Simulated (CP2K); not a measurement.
# Inner-shell spectrum of formamidine, part 2 of 3

Aim: the absorption lines of gas-phase formamidine (C K and N K edges), atom by atom, and how they depend on functional, basis and the core-level correction.

CP2K 2026.2; core excitations of formamidine by linear-response TDDFT with core-valence separation.

So far. Step 2 (Relaxing the start structure): The optimisation converged. Bond lengths (Å): N1–C2 1.380, C2–N3 1.284, N–H 1.014 to 1.031, C–H 1.098. Step 4 (GW2X correction, C K edge): Against PBEh(45%) in aug-cc-pVTZ, the leading line moves by +5.24 eV, to 287.68 eV.

## 6. GW2X correction, N K edge

Level of this step: core excitations by linear-response TDDFT with core-valence separation, all-electron GAPW, PBEh(45%), GW2X correction of the core level (CP2K).

Changed: GW2X switched on. The orbitals of the earlier run with this functional and basis are copied in, so most of the SCF is skipped.

File run.inp:

```
&GLOBAL
  PROJECT mol
  RUN_TYPE ENERGY
  PRINT_LEVEL LOW
  PREFERRED_DIAG_LIBRARY SCALAPACK
&END GLOBAL
&FORCE_EVAL
  &DFT
    BASIS_SET_FILE_NAME EMSL_BASIS_SETS
    POTENTIAL_FILE_NAME POTENTIAL
    AUTO_BASIS RI_XAS MEDIUM
    CHARGE 0
    &MGRID
      CUTOFF 300
      REL_CUTOFF 50
      NGRIDS 5
    &END MGRID
    &QS
      METHOD GAPW
    &END QS
    &POISSON
      PERIODIC NONE
      PSOLVER WAVELET
    &END POISSON
    &SCF
      SCF_GUESS RESTART
      EPS_SCF 1.0E-07
      MAX_SCF 60
    &END SCF
    &XC
      &XC_FUNCTIONAL
        &HYB_GGA_XC_PBEH
          _BETA 0.45
        &END HYB_GGA_XC_PBEH
      &END XC_FUNCTIONAL
      &HF
        FRACTION 0.45
        &MEMORY
          MAX_MEMORY 3600
        &END MEMORY
      &END HF
    &END XC
    &XAS_TDP
      &DONOR_STATES
        DEFINE_EXCITED BY_INDEX
        ATOM_LIST 1 3
        STATE_TYPES 1s 1s
        N_SEARCH 3
        LOCALIZE
      &END DONOR_STATES
      TAMM_DANCOFF T
      N_EXCITED 30
      GRID N 150 200
      &KERNEL
        RI_REGION 3
        &XC_FUNCTIONAL
          &HYB_GGA_XC_PBEH
            _BETA 0.45
          &END HYB_GGA_XC_PBEH
        &END XC_FUNCTIONAL
        &EXACT_EXCHANGE
          FRACTION 0.45
        &END EXACT_EXCHANGE
      &END KERNEL
      &GW2X
      &END GW2X
    &END XAS_TDP
    &LOCALIZE
    &END LOCALIZE
  &END DFT
  &SUBSYS
    &CELL
      ABC 11 11 11
      PERIODIC NONE
    &END CELL
    &TOPOLOGY
      &CENTER_COORDINATES
      &END CENTER_COORDINATES
    &END TOPOLOGY
    &COORD
      N     0.194460    0.756579   -0.467851
      C    -0.073083   -0.559725   -0.149714
      N    -0.560141   -1.042333    0.935722
      H     0.217474    1.442410    0.281069
      H     0.803852    0.952319   -1.254559
      H     0.134795   -1.248347   -0.979453
      H    -0.717358   -0.300904    1.634787
    &END COORD
    &KIND N
      BASIS_SET aug-cc-pVTZ
      POTENTIAL ALL
    &END KIND
    &KIND C
      BASIS_SET aug-cc-pVTZ
      POTENTIAL ALL
    &END KIND
    &KIND H
      BASIS_SET aug-cc-pVTZ
      POTENTIAL ALL
    &END KIND
  &END SUBSYS
&END FORCE_EVAL
```

Launch:

```sh
$ OMP_NUM_THREADS=2 cp2k.psmp -i run.inp -o run.out
```

Numbers of over 12 decimals in the logs are rounded to 6 here.

The program printed:

```text
 [... SCF ...]
 Total energy:                                              -149.895510
 [...]
  # Start of calculations for donor state of type 1s for atom   1 of kind N
    The following localized MO(s) have been associated with the donor state(s)
    based on the overlap with the components of a minimal STO basis:
                                             Spin   MO index     overlap(sum)
                                                1          1          1.00268
[...]
4                        0.000063
      Final GW2X shift for this donor MO (eV):   3.576814
    Calculations done:
    First singlet XAS excitation energy (eV):                398.315386
    Ionization potentials for XPS (GW2X):                    402.826003
  !===========================================================================!
  !     End of TDDFPT driven X-rays absorption spectroscopy calculations      !
  !===========================================================================!
 ENERGY| Total FORCE_EVAL ( QS ) energy [hartree]           -149.131058
```

It took 28 s on 2 threads of Arm Neoverse V2, shared host; peak memory 3.1 GiB.

The closing ENERGY line (-149.131 Ha) differs from the SCF total energy (-149.896 Ha); it is printed after the GW2X step and isn't used here.

Against PBEh(45%) in aug-cc-pVTZ, the leading lines move by +3.93 eV (N1, to 402.00) and +3.57 eV (N3, to 398.31).

```tsv
atom	GW2X shift (eV)	core ionisation energy (eV)	leading line (eV)	term value (eV)
N1	3.93	404.80	402.00	2.80
N3	3.58	402.83	398.31	4.52
```

## 7. Another functional, C K edge

Changed: functional from PBEh(45%) to BHandHLYP.

File run.inp:

```
&GLOBAL
  PROJECT mol
  RUN_TYPE ENERGY
  PRINT_LEVEL LOW
  PREFERRED_DIAG_LIBRARY SCALAPACK
&END GLOBAL
&FORCE_EVAL
  &DFT
    BASIS_SET_FILE_NAME EMSL_BASIS_SETS
    POTENTIAL_FILE_NAME POTENTIAL
    AUTO_BASIS RI_XAS MEDIUM
    CHARGE 0
    &MGRID
      CUTOFF 300
      REL_CUTOFF 50
      NGRIDS 5
    &END MGRID
    &QS
      METHOD GAPW
    &END QS
    &POISSON
      PERIODIC NONE
      PSOLVER WAVELET
    &END POISSON
    &SCF
      SCF_GUESS ATOMIC
      EPS_SCF 1.0E-07
      MAX_SCF 60
    &END SCF
    &XC
      &XC_FUNCTIONAL
        &HYB_GGA_XC_BHANDHLYP
        &END HYB_GGA_XC_BHANDHLYP
      &END XC_FUNCTIONAL
      &HF
        FRACTION 0.5
        &MEMORY
          MAX_MEMORY 3600
        &END MEMORY
      &END HF
    &END XC
    &XAS_TDP
      &DONOR_STATES
        DEFINE_EXCITED BY_INDEX
        ATOM_LIST 2
        STATE_TYPES 1s
        N_SEARCH 3
        LOCALIZE
      &END DONOR_STATES
      TAMM_DANCOFF T
      N_EXCITED 30
      GRID C 150 200
      &KERNEL
        RI_REGION 3
        &XC_FUNCTIONAL
          &HYB_GGA_XC_BHANDHLYP
          &END HYB_GGA_XC_BHANDHLYP
        &END XC_FUNCTIONAL
        &EXACT_EXCHANGE
          FRACTION 0.5
        &END EXACT_EXCHANGE
      &END KERNEL
    &END XAS_TDP
    &LOCALIZE
    &END LOCALIZE
  &END DFT
  &SUBSYS
    &CELL
      ABC 11 11 11
      PERIODIC NONE
    &END CELL
    &TOPOLOGY
      &CENTER_COORDINATES
      &END CENTER_COORDINATES
    &END TOPOLOGY
    &COORD
      N     0.194460    0.756579   -0.467851
      C    -0.073083   -0.559725   -0.149714
      N    -0.560141   -1.042333    0.935722
      H     0.217474    1.442410    0.281069
      H     0.803852    0.952319   -1.254559
      H     0.134795   -1.248347   -0.979453
      H    -0.717358   -0.300904    1.634787
    &END COORD
    &KIND N
      BASIS_SET aug-cc-pVTZ
      POTENTIAL ALL
    &END KIND
    &KIND C
      BASIS_SET aug-cc-pVTZ
      POTENTIAL ALL
    &END KIND
    &KIND H
      BASIS_SET aug-cc-pVTZ
      POTENTIAL ALL
    &END KIND
  &END SUBSYS
&END FORCE_EVAL
```

The program printed:

```text
 [... SCF ...]
 Total energy:                                              -149.971107
 [...]
  # Start of calculations for donor state of type 1s for atom   2 of kind C
    The following localized MO(s) have been associated with the donor state(s)
    based on the overlap with the components of a minimal STO basis:
                                             Spin   MO index     overlap(sum)
                                                1          3          1.00720
    The next best overlap for spin 1 is 0.00000 for MO with index    1
    Mulliken population analysis retricted to the associated MO(s) yields:
                                                  Spin  MO index     charge
                                                     1         3      1.008
    Calculations done:
    First singlet XAS excitation energy (eV):                284.337434
  !===========================================================================!
  !     End of TDDFPT driven X-rays absorption spectroscopy calculations      !
  !===========================================================================!
 ENERGY| Total FORCE_EVAL ( QS ) energy [hartree]           -149.971107
```

Elapsed: 58 s, on 2 threads; peak memory 2.8 GiB; 1.8 min of CPU time.

Against PBEh(45%) in aug-cc-pVTZ, the leading line moves by +1.90 eV, to 284.34 eV; the strength of C2's goes from 0.0698 to 0.0745. The next line of C2 over the strength cut lies 3.17 eV higher, against 3.03.

## 8. Another functional, N K edge

Changed: functional from PBEh(45%) to PBEh(60%).

File run.inp:

```
&GLOBAL
  PROJECT mol
  RUN_TYPE ENERGY
  PRINT_LEVEL LOW
  PREFERRED_DIAG_LIBRARY SCALAPACK
&END GLOBAL
&FORCE_EVAL
  &DFT
    BASIS_SET_FILE_NAME EMSL_BASIS_SETS
    POTENTIAL_FILE_NAME POTENTIAL
    AUTO_BASIS RI_XAS MEDIUM
    CHARGE 0
    &MGRID
      CUTOFF 300
      REL_CUTOFF 50
      NGRIDS 5
    &END MGRID
    &QS
      METHOD GAPW
    &END QS
    &POISSON
      PERIODIC NONE
      PSOLVER WAVELET
    &END POISSON
    &SCF
      SCF_GUESS ATOMIC
      EPS_SCF 1.0E-07
      MAX_SCF 60
    &END SCF
    &XC
      &XC_FUNCTIONAL
        &HYB_GGA_XC_PBEH
          _BETA 0.60
        &END HYB_GGA_XC_PBEH
      &END XC_FUNCTIONAL
      &HF
        FRACTION 0.6
        &MEMORY
          MAX_MEMORY 3600
        &END MEMORY
      &END HF
    &END XC
    &XAS_TDP
      &DONOR_STATES
        DEFINE_EXCITED BY_INDEX
        ATOM_LIST 1 3
        STATE_TYPES 1s 1s
        N_SEARCH 3
        LOCALIZE
      &END DONOR_STATES
      TAMM_DANCOFF T
      N_EXCITED 30
      GRID N 150 200
      &KERNEL
        RI_REGION 3
        &XC_FUNCTIONAL
          &HYB_GGA_XC_PBEH
            _BETA 0.60
          &END HYB_GGA_XC_PBEH
        &END XC_FUNCTIONAL
        &EXACT_EXCHANGE
          FRACTION 0.6
        &END EXACT_EXCHANGE
      &END KERNEL
    &END XAS_TDP
    &LOCALIZE
    &END LOCALIZE
  &END DFT
  &SUBSYS
    &CELL
      ABC 11 11 11
      PERIODIC NONE
    &END CELL
    &TOPOLOGY
      &CENTER_COORDINATES
      &END CENTER_COORDINATES
    &END TOPOLOGY
    &COORD
      N     0.194460    0.756579   -0.467851
      C    -0.073083   -0.559725   -0.149714
      N    -0.560141   -1.042333    0.935722
      H     0.217474    1.442410    0.281069
      H     0.803852    0.952319   -1.254559
      H     0.134795   -1.248347   -0.979453
      H    -0.717358   -0.300904    1.634787
    &END COORD
    &KIND N
      BASIS_SET aug-cc-pVTZ
      POTENTIAL ALL
    &END KIND
    &KIND C
      BASIS_SET aug-cc-pVTZ
      POTENTIAL ALL
    &END KIND
    &KIND H
      BASIS_SET aug-cc-pVTZ
      POTENTIAL ALL
    &END KIND
  &END SUBSYS
&END FORCE_EVAL
```

The program printed:

```text
 [... SCF ...]
 Total energy:                                              -149.902373
 [...]
  # Start of calculations for donor state of type 1s for atom   1 of kind N
    The following localized MO(s) have been associated with the donor state(s)
    based on the overlap with the components of a minimal STO basis:
                                             Spin   MO index     overlap(sum)
                                                1          1          1.00188
[...]
Mulliken population analysis retricted to the associated MO(s) yields:
                                                  Spin  MO index     charge
                                                     1         2      1.003
    Calculations done:
    First singlet XAS excitation energy (eV):                399.616812
  !===========================================================================!
  !     End of TDDFPT driven X-rays absorption spectroscopy calculations      !
  !===========================================================================!
 ENERGY| Total FORCE_EVAL ( QS ) energy [hartree]           -149.902373
```

Run time: 63 s. Hardware: 2 threads; peak memory 2.8 GiB; 2 min of CPU time.

Against PBEh(45%) in aug-cc-pVTZ, the leading line moves by +4.88 eV, to 399.62 eV; the strength of N3's goes from 0.0442 to 0.0524. For N1 the rule picks another line of the list in the two runs, so no shift is given. The next line of N3 over the strength cut lies 2.83 eV higher, against 2.20.

## 9. Another basis, C K edge

Changed: basis from aug-cc-pVTZ to pc-2.

File run.inp:

```
&GLOBAL
  PROJECT mol
  RUN_TYPE ENERGY
  PRINT_LEVEL LOW
  PREFERRED_DIAG_LIBRARY SCALAPACK
&END GLOBAL
&FORCE_EVAL
  &DFT
    BASIS_SET_FILE_NAME EMSL_BASIS_SETS
    POTENTIAL_FILE_NAME POTENTIAL
    AUTO_BASIS RI_XAS MEDIUM
    CHARGE 0
    &MGRID
      CUTOFF 300
      REL_CUTOFF 50
      NGRIDS 5
    &END MGRID
    &QS
      METHOD GAPW
    &END QS
    &POISSON
      PERIODIC NONE
      PSOLVER WAVELET
    &END POISSON
    &SCF
      SCF_GUESS ATOMIC
      EPS_SCF 1.0E-07
      MAX_SCF 60
    &END SCF
    &XC
      &XC_FUNCTIONAL
        &HYB_GGA_XC_PBEH
          _BETA 0.45
        &END HYB_GGA_XC_PBEH
      &END XC_FUNCTIONAL
      &HF
        FRACTION 0.45
        &MEMORY
          MAX_MEMORY 3600
        &END MEMORY
      &END HF
    &END XC
    &XAS_TDP
      &DONOR_STATES
        DEFINE_EXCITED BY_INDEX
        ATOM_LIST 2
        STATE_TYPES 1s
        N_SEARCH 3
        LOCALIZE
      &END DONOR_STATES
      TAMM_DANCOFF T
      N_EXCITED 30
      GRID C 150 200
      &KERNEL
        RI_REGION 3
        &XC_FUNCTIONAL
          &HYB_GGA_XC_PBEH
            _BETA 0.45
          &END HYB_GGA_XC_PBEH
        &END XC_FUNCTIONAL
        &EXACT_EXCHANGE
          FRACTION 0.45
        &END EXACT_EXCHANGE
      &END KERNEL
    &END XAS_TDP
    &LOCALIZE
    &END LOCALIZE
  &END DFT
  &SUBSYS
    &CELL
      ABC 11 11 11
      PERIODIC NONE
    &END CELL
    &TOPOLOGY
      &CENTER_COORDINATES
      &END CENTER_COORDINATES
    &END TOPOLOGY
    &COORD
      N     0.194460    0.756579   -0.467851
      C    -0.073083   -0.559725   -0.149714
      N    -0.560141   -1.042333    0.935722
      H     0.217474    1.442410    0.281069
      H     0.803852    0.952319   -1.254559
      H     0.134795   -1.248347   -0.979453
      H    -0.717358   -0.300904    1.634787
    &END COORD
    &KIND N
      BASIS_SET pc-2
      POTENTIAL ALL
    &END KIND
    &KIND C
      BASIS_SET pc-2
      POTENTIAL ALL
    &END KIND
    &KIND H
      BASIS_SET pc-2
      POTENTIAL ALL
    &END KIND
  &END SUBSYS
&END FORCE_EVAL
```

The program printed:

```text
 [... SCF ...]
 Total energy:                                              -149.898943
 [...]
  # Start of calculations for donor state of type 1s for atom   2 of kind C
    The following localized MO(s) have been associated with the donor state(s)
    based on the overlap with the components of a minimal STO basis:
                                             Spin   MO index     overlap(sum)
                                                1          3          0.99808
    The next best overlap for spin 1 is 0.00000 for MO with index    1
    Mulliken population analysis retricted to the associated MO(s) yields:
                                                  Spin  MO index     charge
                                                     1         3      0.999
    Calculations done:
    First singlet XAS excitation energy (eV):                282.522528
  !===========================================================================!
  !     End of TDDFPT driven X-rays absorption spectroscopy calculations      !
  !===========================================================================!
 ENERGY| Total FORCE_EVAL ( QS ) energy [hartree]           -149.898943
```

The job ended after 26 s (2 threads; peak memory 1.3 GiB).

Against PBEh(45%) in aug-cc-pVTZ, the leading line moves by +0.08 eV, to 282.52 eV. The next line of C2 over the strength cut lies 3.29 eV higher, against 3.03.

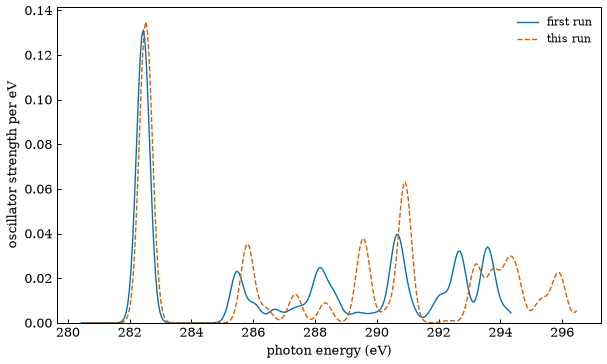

This run beside the first.

## 10. GW2X on another functional, N K edge

Changed: functional from PBEh(45%) to PBEh(60%) and GW2X switched on. The orbitals of the earlier run with this functional and basis are copied in, so most of the SCF is skipped.

File run.inp:

```
&GLOBAL
  PROJECT mol
  RUN_TYPE ENERGY
  PRINT_LEVEL LOW
  PREFERRED_DIAG_LIBRARY SCALAPACK
&END GLOBAL
&FORCE_EVAL
  &DFT
    BASIS_SET_FILE_NAME EMSL_BASIS_SETS
    POTENTIAL_FILE_NAME POTENTIAL
    AUTO_BASIS RI_XAS MEDIUM
    CHARGE 0
    &MGRID
      CUTOFF 300
      REL_CUTOFF 50
      NGRIDS 5
    &END MGRID
    &QS
      METHOD GAPW
    &END QS
    &POISSON
      PERIODIC NONE
      PSOLVER WAVELET
    &END POISSON
    &SCF
      SCF_GUESS RESTART
      EPS_SCF 1.0E-07
      MAX_SCF 60
    &END SCF
    &XC
      &XC_FUNCTIONAL
        &HYB_GGA_XC_PBEH
          _BETA 0.60
        &END HYB_GGA_XC_PBEH
      &END XC_FUNCTIONAL
      &HF
        FRACTION 0.6
        &MEMORY
          MAX_MEMORY 3600
        &END MEMORY
      &END HF
    &END XC
    &XAS_TDP
      &DONOR_STATES
        DEFINE_EXCITED BY_INDEX
        ATOM_LIST 1 3
        STATE_TYPES 1s 1s
        N_SEARCH 3
        LOCALIZE
      &END DONOR_STATES
      TAMM_DANCOFF T
      N_EXCITED 30
      GRID N 150 200
      &KERNEL
        RI_REGION 3
        &XC_FUNCTIONAL
          &HYB_GGA_XC_PBEH
            _BETA 0.60
          &END HYB_GGA_XC_PBEH
        &END XC_FUNCTIONAL
        &EXACT_EXCHANGE
          FRACTION 0.6
        &END EXACT_EXCHANGE
      &END KERNEL
      &GW2X
      &END GW2X
    &END XAS_TDP
    &LOCALIZE
    &END LOCALIZE
  &END DFT
  &SUBSYS
    &CELL
      ABC 11 11 11
      PERIODIC NONE
    &END CELL
    &TOPOLOGY
      &CENTER_COORDINATES
      &END CENTER_COORDINATES
    &END TOPOLOGY
    &COORD
      N     0.194460    0.756579   -0.467851
      C    -0.073083   -0.559725   -0.149714
      N    -0.560141   -1.042333    0.935722
      H     0.217474    1.442410    0.281069
      H     0.803852    0.952319   -1.254559
      H     0.134795   -1.248347   -0.979453
      H    -0.717358   -0.300904    1.634787
    &END COORD
    &KIND N
      BASIS_SET aug-cc-pVTZ
      POTENTIAL ALL
    &END KIND
    &KIND C
      BASIS_SET aug-cc-pVTZ
      POTENTIAL ALL
    &END KIND
    &KIND H
      BASIS_SET aug-cc-pVTZ
      POTENTIAL ALL
    &END KIND
  &END SUBSYS
&END FORCE_EVAL
```

The program printed:

```text
 [... SCF ...]
 Total energy:                                              -149.902373
 [...]
  # Start of calculations for donor state of type 1s for atom   1 of kind N
    The following localized MO(s) have been associated with the donor state(s)
    based on the overlap with the components of a minimal STO basis:
                                             Spin   MO index     overlap(sum)
                                                1          1          1.00188
[...]
4                        0.000054
      Final GW2X shift for this donor MO (eV):  -2.699928
    Calculations done:
    First singlet XAS excitation energy (eV):                396.916875
    Ionization potentials for XPS (GW2X):                    403.064267
  !===========================================================================!
  !     End of TDDFPT driven X-rays absorption spectroscopy calculations      !
  !===========================================================================!
 ENERGY| Total FORCE_EVAL ( QS ) energy [hartree]           -149.135100
```

The job ended after 28 s (2 threads; peak memory 3.2 GiB; 50 s of CPU time).

The closing ENERGY line (-149.135 Ha) differs from the SCF total energy (-149.902 Ha); it is printed after the GW2X step and isn't used here.

[end of part 2 of 3]

[Banner, clock and machine lines of the logs are left out without a mark of their own.]

[Logs are printed without paths, hosts, clocks, repeated set-up lines and the standing remarks that a program may print on its own settings, such as how far it seeks lower states.]

[Hosts, paths, dates, database ids (printed as entryN), source tags and the programs' standing remarks are cut or masked in the printed files.]
